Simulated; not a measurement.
System: Cu$_{3}$Ni$_{2}$.

```yaml
crystal:
  lattice:
    - [2.53188, 0.00000, 0.00000]
    - [0.00000, 2.53188, 0.00000]
    - [0.00000, 0.00000, 17.92170]
  atoms:
    - { symbol: Cu, position: [0.00000, 0.00000, 0.39722] }
    - { symbol: Cu, position: [0.50000, 0.50000, 0.89722] }
    - { symbol: Cu, position: [0.00000, 0.00000, 0.00000] }
    - { symbol: Cu, position: [0.50000, 0.50000, 0.50000] }
    - { symbol: Cu, position: [0.50000, 0.50000, 0.10278] }
    - { symbol: Cu, position: [0.00000, 0.00000, 0.60278] }
    - { symbol: Ni, position: [0.50000, 0.50000, 0.29700] }
    - { symbol: Ni, position: [0.00000, 0.00000, 0.79700] }
    - { symbol: Ni, position: [0.00000, 0.00000, 0.20300] }
    - { symbol: Ni, position: [0.50000, 0.50000, 0.70300] }
```

Space group I4/mmm; a structure generated by program, which may or may not match a known phase; spin-polarised.

All numbers below come from DFT PBE, scalar-relativistic, plane waves, PAW.

Q: What will maps of the valence pseudo-density, electron localisation function and spin density show?

A: Ni–Ni (2.46 Å): the density is about 0.34 e/Å³ at the midpoint; the ELF is about 0.25 at the midpoint (no localised pair shows between them).
Cu–Ni (2.54 Å): the density is about 0.28 e/Å³ at the midpoint; the ELF is about 0.25 at the midpoint: no localised pair shows between them.
The largest spin moments sit on Ni: +0.5 μB (×4) in one cell of 10 atoms: parallel main moments (a ferromagnetic arrangement) in this solution. The cell of the calculation (5 atoms) carries 0.8 μB of net spin moment.

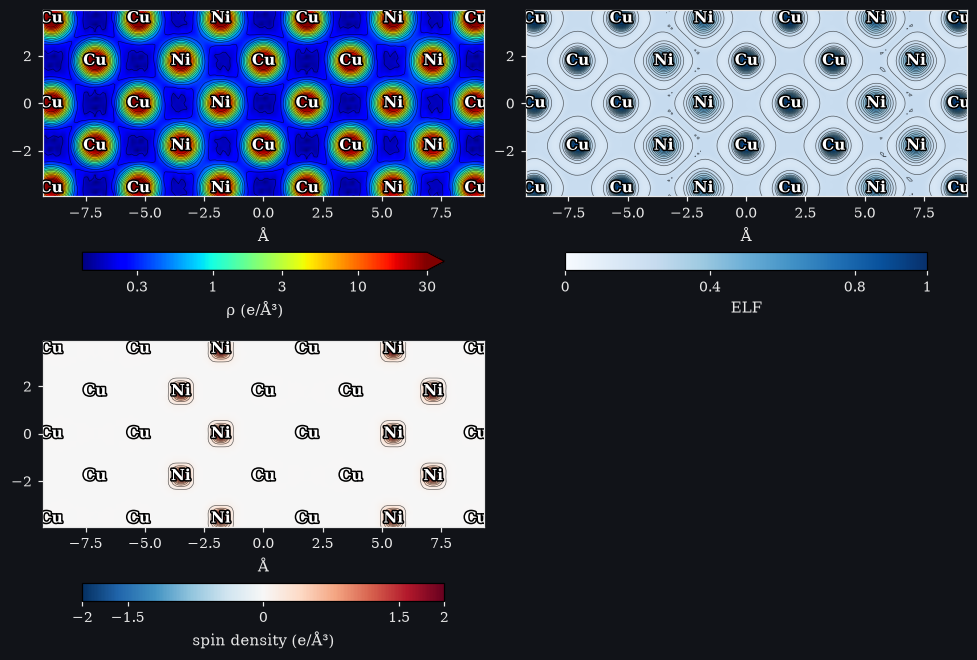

Computed valence pseudo-density, electron localisation function and spin density on the (110) plane of the conventional cell, in this order. 

The PBE cell relaxation behind this (5 atoms in its input) took 11 min of wall time on 4 threads of Intel Xeon at 2.7 GHz, with a peak memory of 3.1 GiB. The command was `dft run input.yaml --threads 4 --pin off --max-ram 8192MiB --backend cpu --events-out ev --progress --plain --runs-dir out`. The host was shared, so the time is rough. The program was a development build.
